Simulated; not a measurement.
# Molecular dynamics, with input and output: Si$_{2}$H$_{6}$O (part 1 of 3)

System: Si$_{2}$H$_{6}$O.
Method: RKS PBE-D4/def2-SVP.

It belongs to a series of runs on one base structure; here: dynamics from the last frame of an earlier run. Figures and captions count atoms from 1; the log counts them from 0 in places.

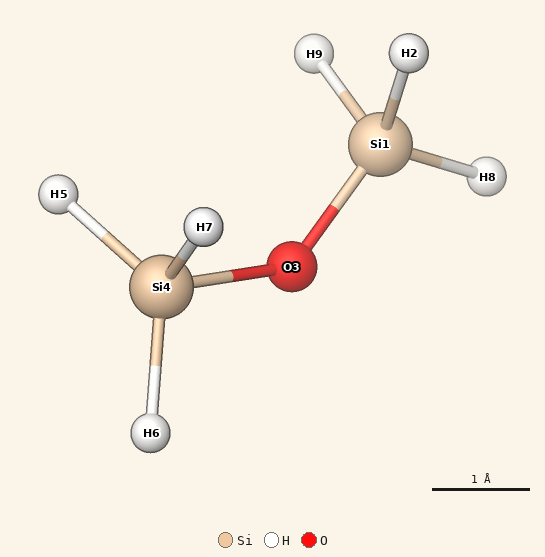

Figure 1. The structure as given in the input (ball-and-stick view, seen at a tilt; atoms are numbered from 1 in the order of the input). Bond lengths as drawn: H–Si 1.51 to 1.64 Å and O–Si 1.62 to 1.76 Å.

### The input
```yaml
crystal:
  periodic: [false, false, false]
  atoms:
    - { symbol: Si, position_ang: [-0.034872, -0.001523, 0.024042] }
    - { symbol: H, position_ang: [0.049234, -0.607999, 1.480404] }
    - { symbol: O, position_ang: [1.34494, -0.173649, -0.801167] }
    - { symbol: Si, position_ang: [2.558677, -1.452835, -0.875051] }
    - { symbol: H, position_ang: [1.724617, -2.65145, -1.437053] }
    - { symbol: H, position_ang: [3.721856, -0.766689, -1.580584] }
    - { symbol: H, position_ang: [2.884062, -1.793281, 0.554509] }
    - { symbol: H, position_ang: [-0.844202, 1.38157, -0.334971] }
    - { symbol: H, position_ang: [-1.224094, -0.770626, -0.62342] }
basis:
  gaussian: { orbitals: def2-SVP }
hamiltonian:
  xc: pbe
  dispersion: d4
md:
  timestep: 0.5
  n_steps: 100
  ensemble: nve_milne
  temperature: 300.0
  initial_velocities: maxwell_boltzmann
  seed: 162033
  masses: [{ species: H, mass: 2.014 }]
```

Hardware: 1 thread of Arm Neoverse V1, 24 GiB of memory available, shared host.

Launched with:
```bash
dft run input.yaml --threads 1 --pin off --max-ram 2048MiB --backend cpu --events-out ev --progress --plain --runs-dir out
```

### Log
```
Engine: dft, aarch64-unknown-linux-gnu
Functional definition: PBE
  parameter kappa = 0.804
  parameter beta = 0.06672455060314922
  exchange = pbe_x(kappa = kappa, mu = beta*pi^2/3)
  correlation = pbe_c(beta = beta)
883 factors; their error is unknown
mean field evaluation 1: about -17877.9611 eV, gradient 5.3e1 eV
mean field evaluation 2: about -17841.3862 eV, gradient 1.4e2 eV
mean field evaluation 4: about -17883.1919 eV, gradient 4.5e0 eV
mean field evaluation 8: about -17883.2687 eV, gradient 4.8e-2 eV
mean field evaluation 16: about -17883.1986 eV, gradient 6.2e-5 eV
mean field -17883.19855694 eV, -657.1954253001 hartree, gradient 6.2e-5 eV, S^2 0.000000; 0 other end points of the search recorded, 0 dependent functions left out
the calculation of the forces begins
reference -17883.19859540 eV, -657.1954267134 hartree; 21, 21 occupied and 59, 59 virtual orbitals, 883 factors
md step     0: t =     0.00 fs  T =   300.0 K  F+E_penalty+E_count = -17883.36239232 eV  E_kin = 0.271446 eV  conserved = -17883.09094632 eV  (24 SCF iters)
these checks for a lower state are left out or cut short: starts, cluster_reference, orbital_swaps, neighbouring_geometries, increment
883 factors; their error is unknown
mean field -17883.21702352 eV, -657.1961039346 hartree, gradient 2.4e-5 eV, S^2 0.000000; 0 other end points of the search recorded, 0 dependent functions left out
the calculation of the forces begins
reference -17883.21706196 eV, -657.1961053470 hartree; 21, 21 occupied and 59, 59 virtual orbitals, 883 factors
md step     1: t =     0.50 fs  T =   320.1 K  F+E_penalty+E_count = -17883.38061346 eV  E_kin = 0.289636 eV  conserved = -17883.09097707 eV  (27 SCF iters)
[... from here on the SCF iterations and repeated set-up lines of each step are left out, up to the last step ...]
md step     2: t =     1.00 fs  T =   348.5 K  F+E_penalty+E_count = -17883.40627416 eV  E_kin = 0.315320 eV  conserved = -17883.09095463 eV  (26 SCF iters)
md step     3: t =     1.50 fs  T =   384.2 K  F+E_penalty+E_count = -17883.43861483 eV  E_kin = 0.347662 eV  conserved = -17883.09095270 eV  (27 SCF iters)
md step     4: t =     2.00 fs  T =   426.2 K  F+E_penalty+E_count = -17883.47656389 eV  E_kin = 0.385612 eV  conserved = -17883.09095160 eV  (26 SCF iters)
md step     5: t =     2.50 fs  T =   472.8 K  F+E_penalty+E_count = -17883.51876448 eV  E_kin = 0.427814 eV  conserved = -17883.09095044 eV  (26 SCF iters)
md step     6: t =     3.00 fs  T =   522.4 K  F+E_penalty+E_count = -17883.56361069 eV  E_kin = 0.472661 eV  conserved = -17883.09094955 eV  (27 SCF iters)
md step     7: t =     3.50 fs  T =   572.9 K  F+E_penalty+E_count = -17883.60931705 eV  E_kin = 0.518366 eV  conserved = -17883.09095125 eV  (27 SCF iters)
md step     8: t =     4.00 fs  T =   622.3 K  F+E_penalty+E_count = -17883.65402335 eV  E_kin = 0.563072 eV  conserved = -17883.09095148 eV  (27 SCF iters)
md step     9: t =     4.50 fs  T =   668.6 K  F+E_penalty+E_count = -17883.69593490 eV  E_kin = 0.604985 eV  conserved = -17883.09095023 eV  (27 SCF iters)
md step    10: t =     5.00 fs  T =   710.1 K  F+E_penalty+E_count = -17883.73349341 eV  E_kin = 0.642541 eV  conserved = -17883.09095287 eV  (27 SCF iters)
md step    11: t =     5.50 fs  T =   745.6 K  F+E_penalty+E_count = -17883.76556526 eV  E_kin = 0.674612 eV  conserved = -17883.09095332 eV  (27 SCF iters)
md step    12: t =     6.00 fs  T =   774.4 K  F+E_penalty+E_count = -17883.79161182 eV  E_kin = 0.700661 eV  conserved = -17883.09095064 eV  (27 SCF iters)
md step    13: t =     6.50 fs  T =   796.7 K  F+E_penalty+E_count = -17883.81181719 eV  E_kin = 0.720862 eV  conserved = -17883.09095472 eV  (26 SCF iters)
md step    14: t =     7.00 fs  T =   813.6 K  F+E_penalty+E_count = -17883.82711171 eV  E_kin = 0.736156 eV  conserved = -17883.09095559 eV  (27 SCF iters)
md step    15: t =     7.50 fs  T =   826.8 K  F+E_penalty+E_count = -17883.83906668 eV  E_kin = 0.748113 eV  conserved = -17883.09095372 eV  (27 SCF iters)
md step    16: t =     8.00 fs  T =   838.5 K  F+E_penalty+E_count = -17883.84963397 eV  E_kin = 0.758676 eV  conserved = -17883.09095747 eV  (27 SCF iters)
md step    17: t =     8.50 fs  T =   850.8 K  F+E_penalty+E_count = -17883.86075740 eV  E_kin = 0.769799 eV  conserved = -17883.09095823 eV  (26 SCF iters)
md step    18: t =     9.00 fs  T =   865.3 K  F+E_penalty+E_count = -17883.87392826 eV  E_kin = 0.782972 eV  conserved = -17883.09095632 eV  (24 SCF iters)
md step    19: t =     9.50 fs  T =   882.9 K  F+E_penalty+E_count = -17883.88979426 eV  E_kin = 0.798836 eV  conserved = -17883.09095859 eV  (26 SCF iters)
md step    20: t =    10.00 fs  T =   902.9 K  F+E_penalty+E_count = -17883.90793147 eV  E_kin = 0.816972 eV  conserved = -17883.09095902 eV  (26 SCF iters)
md step    21: t =    10.50 fs  T =   923.8 K  F+E_penalty+E_count = -17883.92685241 eV  E_kin = 0.835895 eV  conserved = -17883.09095709 eV  (26 SCF iters)
md step    22: t =    11.00 fs  T =   943.1 K  F+E_penalty+E_count = -17883.94425454 eV  E_kin = 0.853297 eV  conserved = -17883.09095741 eV  (26 SCF iters)
md step    23: t =    11.50 fs  T =   957.6 K  F+E_penalty+E_count = -17883.95743608 eV  E_kin = 0.866479 eV  conserved = -17883.09095702 eV  (26 SCF iters)
md step    24: t =    12.00 fs  T =   964.6 K  F+E_penalty+E_count = -17883.96377540 eV  E_kin = 0.872821 eV  conserved = -17883.09095485 eV  (26 SCF iters, 3 dispersion substeps)
md step    25: t =    12.50 fs  T =   961.7 K  F+E_penalty+E_count = -17883.96116146 eV  E_kin = 0.870207 eV  conserved = -17883.09095462 eV  (26 SCF iters, 3 dispersion substeps)
md step    26: t =    13.00 fs  T =   947.5 K  F+E_penalty+E_count = -17883.94828223 eV  E_kin = 0.857328 eV  conserved = -17883.09095462 eV  (26 SCF iters, 3 dispersion substeps)
md step    27: t =    13.50 fs  T =   921.5 K  F+E_penalty+E_count = -17883.92476078 eV  E_kin = 0.833806 eV  conserved = -17883.09095465 eV  (26 SCF iters, 3 dispersion substeps)
md step    28: t =    14.00 fs  T =   884.3 K  F+E_penalty+E_count = -17883.89112937 eV  E_kin = 0.800175 eV  conserved = -17883.09095453 eV  (26 SCF iters, 3 dispersion substeps)
md step    29: t =    14.50 fs  T =   837.4 K  F+E_penalty+E_count = -17883.84869451 eV  E_kin = 0.757740 eV  conserved = -17883.09095451 eV  (26 SCF iters, 3 dispersion substeps)
md step    30: t =    15.00 fs  T =   782.9 K  F+E_penalty+E_count = -17883.79934039 eV  E_kin = 0.708386 eV  conserved = -17883.09095425 eV  (26 SCF iters, 3 dispersion substeps)
md step    31: t =    15.50 fs  T =   723.2 K  F+E_penalty+E_count = -17883.74530612 eV  E_kin = 0.654353 eV  conserved = -17883.09095356 eV  (26 SCF iters, 3 dispersion substeps)
md step    32: t =    16.00 fs  T =   660.9 K  F+E_penalty+E_count = -17883.68897824 eV  E_kin = 0.598024 eV  conserved = -17883.09095436 eV  (26 SCF iters, 3 dispersion substeps)
md step    33: t =    16.50 fs  T =   598.7 K  F+E_penalty+E_count = -17883.63271373 eV  E_kin = 0.541759 eV  conserved = -17883.09095436 eV  (26 SCF iters)
md step    34: t =    17.00 fs  T =   539.1 K  F+E_penalty+E_count = -17883.57870504 eV  E_kin = 0.487751 eV  conserved = -17883.09095369 eV  (26 SCF iters)
md step    35: t =    17.50 fs  T =   484.0 K  F+E_penalty+E_count = -17883.52888226 eV  E_kin = 0.437929 eV  conserved = -17883.09095369 eV  (27 SCF iters)
md step    36: t =    18.00 fs  T =   435.3 K  F+E_penalty+E_count = -17883.48485265 eV  E_kin = 0.393898 eV  conserved = -17883.09095471 eV  (27 SCF iters)
md step    37: t =    18.50 fs  T =   394.5 K  F+E_penalty+E_count = -17883.44786537 eV  E_kin = 0.356910 eV  conserved = -17883.09095568 eV  (25 SCF iters)
md step    38: t =    19.00 fs  T =   362.3 K  F+E_penalty+E_count = -17883.41880080 eV  E_kin = 0.327844 eV  conserved = -17883.09095712 eV  (26 SCF iters)
md step    39: t =    19.50 fs  T =   339.5 K  F+E_penalty+E_count = -17883.39817516 eV  E_kin = 0.307215 eV  conserved = -17883.09095967 eV  (27 SCF iters)
md step    40: t =    20.00 fs  T =   326.2 K  F+E_penalty+E_count = -17883.38615441 eV  E_kin = 0.295193 eV  conserved = -17883.09096126 eV  (28 SCF iters)
md step    41: t =    20.50 fs  T =   322.3 K  F+E_penalty+E_count = -17883.38258048 eV  E_kin = 0.291619 eV  conserved = -17883.09096181 eV  (28 SCF iters)
md step    42: t =    21.00 fs  T =   327.2 K  F+E_penalty+E_count = -17883.38699315 eV  E_kin = 0.296031 eV  conserved = -17883.09096245 eV  (28 SCF iters)
md step    43: t =    21.50 fs  T =   340.1 K  F+E_penalty+E_count = -17883.39865522 eV  E_kin = 0.307693 eV  conserved = -17883.09096211 eV  (28 SCF iters)
md step    44: t =    22.00 fs  T =   359.9 K  F+E_penalty+E_count = -17883.41658198 eV  E_kin = 0.325622 eV  conserved = -17883.09096007 eV  (28 SCF iters)
md step    45: t =    22.50 fs  T =   385.3 K  F+E_penalty+E_count = -17883.43956508 eV  E_kin = 0.348606 eV  conserved = -17883.09095863 eV  (28 SCF iters)
md step    46: t =    23.00 fs  T =   414.7 K  F+E_penalty+E_count = -17883.46620175 eV  E_kin = 0.375244 eV  conserved = -17883.09095796 eV  (26 SCF iters)
md step    47: t =    23.50 fs  T =   446.5 K  F+E_penalty+E_count = -17883.49493753 eV  E_kin = 0.403981 eV  conserved = -17883.09095605 eV  (27 SCF iters)
md step    48: t =    24.00 fs  T =   478.7 K  F+E_penalty+E_count = -17883.52411098 eV  E_kin = 0.433156 eV  conserved = -17883.09095485 eV  (27 SCF iters)
md step    49: t =    24.50 fs  T =   509.6 K  F+E_penalty+E_count = -17883.55201922 eV  E_kin = 0.461063 eV  conserved = -17883.09095648 eV  (26 SCF iters)
md step    50: t =    25.00 fs  T =   537.2 K  F+E_penalty+E_count = -17883.57700634 eV  E_kin = 0.486050 eV  conserved = -17883.09095595 eV  (26 SCF iters)
md step    51: t =    25.50 fs  T =   559.9 K  F+E_penalty+E_count = -17883.59757271 eV  E_kin = 0.506618 eV  conserved = -17883.09095489 eV  (26 SCF iters)
md step    52: t =    26.00 fs  T =   576.4 K  F+E_penalty+E_count = -17883.61251084 eV  E_kin = 0.521553 eV  conserved = -17883.09095746 eV  (26 SCF iters)
md step    53: t =    26.50 fs  T =   585.9 K  F+E_penalty+E_count = -17883.62106318 eV  E_kin = 0.530106 eV  conserved = -17883.09095760 eV  (27 SCF iters)
md step    54: t =    27.00 fs  T =   588.1 K  F+E_penalty+E_count = -17883.62308717 eV  E_kin = 0.532130 eV  conserved = -17883.09095692 eV  (27 SCF iters)
md step    55: t =    27.50 fs  T =   583.8 K  F+E_penalty+E_count = -17883.61920372 eV  E_kin = 0.528244 eV  conserved = -17883.09095991 eV  (26 SCF iters)
md step    56: t =    28.00 fs  T =   574.6 K  F+E_penalty+E_count = -17883.61088950 eV  E_kin = 0.519929 eV  conserved = -17883.09096026 eV  (24 SCF iters)
md step    57: t =    28.50 fs  T =   563.1 K  F+E_penalty+E_count = -17883.60046497 eV  E_kin = 0.509505 eV  conserved = -17883.09095979 eV  (26 SCF iters)
md step    58: t =    29.00 fs  T =   552.6 K  F+E_penalty+E_count = -17883.59092545 eV  E_kin = 0.499963 eV  conserved = -17883.09096265 eV  (26 SCF iters)
md step    59: t =    29.50 fs  T =   546.7 K  F+E_penalty+E_count = -17883.58559738 eV  E_kin = 0.494633 eV  conserved = -17883.09096441 eV  (26 SCF iters)
md step    60: t =    30.00 fs  T =   548.9 K  F+E_penalty+E_count = -17883.58763955 eV  E_kin = 0.496675 eV  conserved = -17883.09096443 eV  (26 SCF iters)
md step    61: t =    30.50 fs  T =   562.0 K  F+E_penalty+E_count = -17883.59947406 eV  E_kin = 0.508509 eV  conserved = -17883.09096511 eV  (26 SCF iters)
md step    62: t =    31.00 fs  T =   587.2 K  F+E_penalty+E_count = -17883.62227593 eV  E_kin = 0.531310 eV  conserved = -17883.09096569 eV  (26 SCF iters)
md step    63: t =    31.50 fs  T =   624.1 K  F+E_penalty+E_count = -17883.65567126 eV  E_kin = 0.564706 eV  conserved = -17883.09096546 eV  (26 SCF iters)
md step    64: t =    32.00 fs  T =   670.6 K  F+E_penalty+E_count = -17883.69774066 eV  E_kin = 0.606777 eV  conserved = -17883.09096349 eV  (26 SCF iters)
md step    65: t =    32.50 fs  T =   723.2 K  F+E_penalty+E_count = -17883.74533725 eV  E_kin = 0.654374 eV  conserved = -17883.09096347 eV  (26 SCF iters)
md step    66: t =    33.00 fs  T =   777.7 K  F+E_penalty+E_count = -17883.79463929 eV  E_kin = 0.703676 eV  conserved = -17883.09096298 eV  (26 SCF iters)
md step    67: t =    33.50 fs  T =   829.8 K  F+E_penalty+E_count = -17883.84178338 eV  E_kin = 0.750825 eV  conserved = -17883.09095827 eV  (26 SCF iters)
md step    68: t =    34.00 fs  T =   875.8 K  F+E_penalty+E_count = -17883.88342314 eV  E_kin = 0.792464 eV  conserved = -17883.09095876 eV  (26 SCF iters)
md step    69: t =    34.50 fs  T =   913.0 K  F+E_penalty+E_count = -17883.91710058 eV  E_kin = 0.826140 eV  conserved = -17883.09096008 eV  (26 SCF iters)
md step    70: t =    35.00 fs  T =   939.9 K  F+E_penalty+E_count = -17883.94139613 eV  E_kin = 0.850440 eV  conserved = -17883.09095572 eV  (26 SCF iters)
md step    71: t =    35.50 fs  T =   955.9 K  F+E_penalty+E_count = -17883.95587423 eV  E_kin = 0.864917 eV  conserved = -17883.09095700 eV  (26 SCF iters)
md step    72: t =    36.00 fs  T =   961.4 K  F+E_penalty+E_count = -17883.96089024 eV  E_kin = 0.869931 eV  conserved = -17883.09095885 eV  (26 SCF iters)
md step    73: t =    36.50 fs  T =   957.5 K  F+E_penalty+E_count = -17883.95734442 eV  E_kin = 0.866391 eV  conserved = -17883.09095325 eV  (26 SCF iters)
md step    74: t =    37.00 fs  T =   945.5 K  F+E_penalty+E_count = -17883.94643647 eV  E_kin = 0.855483 eV  conserved = -17883.09095333 eV  (26 SCF iters)
md step    75: t =    37.50 fs  T =   926.7 K  F+E_penalty+E_count = -17883.92946339 eV  E_kin = 0.838508 eV  conserved = -17883.09095561 eV  (25 SCF iters)
md step    76: t =    38.00 fs  T =   902.6 K  F+E_penalty+E_count = -17883.90768573 eV  E_kin = 0.816735 eV  conserved = -17883.09095035 eV  (26 SCF iters)
md step    77: t =    38.50 fs  T =   874.5 K  F+E_penalty+E_count = -17883.88225982 eV  E_kin = 0.791310 eV  conserved = -17883.09094970 eV  (26 SCF iters)
md step    78: t =    39.00 fs  T =   843.5 K  F+E_penalty+E_count = -17883.85420870 eV  E_kin = 0.763257 eV  conserved = -17883.09095183 eV  (26 SCF iters)
md step    79: t =    39.50 fs  T =   810.6 K  F+E_penalty+E_count = -17883.82442509 eV  E_kin = 0.733476 eV  conserved = -17883.09094902 eV  (26 SCF iters)
md step    80: t =    40.00 fs  T =   776.7 K  F+E_penalty+E_count = -17883.79368973 eV  E_kin = 0.702738 eV  conserved = -17883.09095126 eV  (26 SCF iters)
md step    81: t =    40.50 fs  T =   742.4 K  F+E_penalty+E_count = -17883.76268880 eV  E_kin = 0.671732 eV  conserved = -17883.09095700 eV  (27 SCF iters)
md step    82: t =    41.00 fs  T =   708.5 K  F+E_penalty+E_count = -17883.73203417 eV  E_kin = 0.641075 eV  conserved = -17883.09095894 eV  (26 SCF iters)
md step    83: t =    41.50 fs  T =   675.6 K  F+E_penalty+E_count = -17883.70227935 eV  E_kin = 0.611317 eV  conserved = -17883.09096235 eV  (27 SCF iters)
md step    84: t =    42.00 fs  T =   644.3 K  F+E_penalty+E_count = -17883.67392970 eV  E_kin = 0.582963 eV  conserved = -17883.09096708 eV  (27 SCF iters)
md step    85: t =    42.50 fs  T =   615.0 K  F+E_penalty+E_count = -17883.64743734 eV  E_kin = 0.556470 eV  conserved = -17883.09096712 eV  (27 SCF iters)
md step    86: t =    43.00 fs  T =   588.2 K  F+E_penalty+E_count = -17883.62319438 eV  E_kin = 0.532227 eV  conserved = -17883.09096712 eV  (27 SCF iters)
md step    87: t =    43.50 fs  T =   564.2 K  F+E_penalty+E_count = -17883.60151157 eV  E_kin = 0.510543 eV  conserved = -17883.09096828 eV  (26 SCF iters)
md step    88: t =    44.00 fs  T =   543.3 K  F+E_penalty+E_count = -17883.58259659 eV  E_kin = 0.491630 eV  conserved = -17883.09096686 eV  (26 SCF iters)
md step    89: t =    44.50 fs  T =   525.6 K  F+E_penalty+E_count = -17883.56654021 eV  E_kin = 0.475577 eV  conserved = -17883.09096345 eV  (27 SCF iters)
md step    90: t =    45.00 fs  T =   511.0 K  F+E_penalty+E_count = -17883.55329823 eV  E_kin = 0.462337 eV  conserved = -17883.09096077 eV  (27 SCF iters)
md step    91: t =    45.50 fs  T =   499.2 K  F+E_penalty+E_count = -17883.54267487 eV  E_kin = 0.451716 eV  conserved = -17883.09095889 eV  (27 SCF iters)
md step    92: t =    46.00 fs  T =   490.0 K  F+E_penalty+E_count = -17883.53431295 eV  E_kin = 0.443358 eV  conserved = -17883.09095489 eV  (27 SCF iters)
md step    93: t =    46.50 fs  T =   482.7 K  F+E_penalty+E_count = -17883.52768306 eV  E_kin = 0.436732 eV  conserved = -17883.09095154 eV  (28 SCF iters)
md step    94: t =    47.00 fs  T =   476.5 K  F+E_penalty+E_count = -17883.52208308 eV  E_kin = 0.431131 eV  conserved = -17883.09095241 eV  (25 SCF iters)
md step    95: t =    47.50 fs  T =   470.5 K  F+E_penalty+E_count = -17883.51666433 eV  E_kin = 0.425713 eV  conserved = -17883.09095155 eV  (26 SCF iters)
md step    96: t =    48.00 fs  T =   463.7 K  F+E_penalty+E_count = -17883.51048619 eV  E_kin = 0.419536 eV  conserved = -17883.09095046 eV  (27 SCF iters)
md step    97: t =    48.50 fs  T =   455.0 K  F+E_penalty+E_count = -17883.50261890 eV  E_kin = 0.411663 eV  conserved = -17883.09095563 eV  (27 SCF iters)
md step    98: t =    49.00 fs  T =   443.6 K  F+E_penalty+E_count = -17883.49228987 eV  E_kin = 0.401334 eV  conserved = -17883.09095597 eV  (26 SCF iters)
md step    99: t =    49.50 fs  T =   428.9 K  F+E_penalty+E_count = -17883.47907632 eV  E_kin = 0.388121 eV  conserved = -17883.09095510 eV  (26 SCF iters)
these checks for a lower state are left out or cut short: starts, cluster_reference, orbital_swaps, neighbouring_geometries, increment
883 factors; their error is unknown
mean field evaluation 800: about -17883.3038 eV, gradient 2.3e-5 eV
mean field -17883.30377723 eV, -657.1992920744 hartree, gradient 2.3e-5 eV, S^2 0.000000; 0 other end points of the search recorded, 0 dependent functions left out
the calculation of the forces begins
reference -17883.30381543 eV, -657.1992934782 hartree; 21, 21 occupied and 59, 59 virtual orbitals, 883 factors
883 factors; their error is unknown
mean field -17883.30377723 eV, -657.1992920744 hartree, gradient 2.2e-5 eV, S^2 0.000000; 1 other end points of the search recorded, 0 dependent functions left out
the calculation of the forces begins
reference -17883.30381543 eV, -657.1992934782 hartree; 21, 21 occupied and 59, 59 virtual orbitals, 883 factors
md step   100: t =    50.00 fs  T =   411.3 K  F+E_penalty+E_count = -17883.46311084 eV  E_kin = 0.372151 eV  conserved = -17883.09095984 eV  (25 SCF iters)
```

Run time: the PBE-D4/def2-SVP dynamics run behind this (9 atoms in its input) needed 3.5 min on one thread of Arm Neoverse V1. The machine was shared, and the program was a development build.
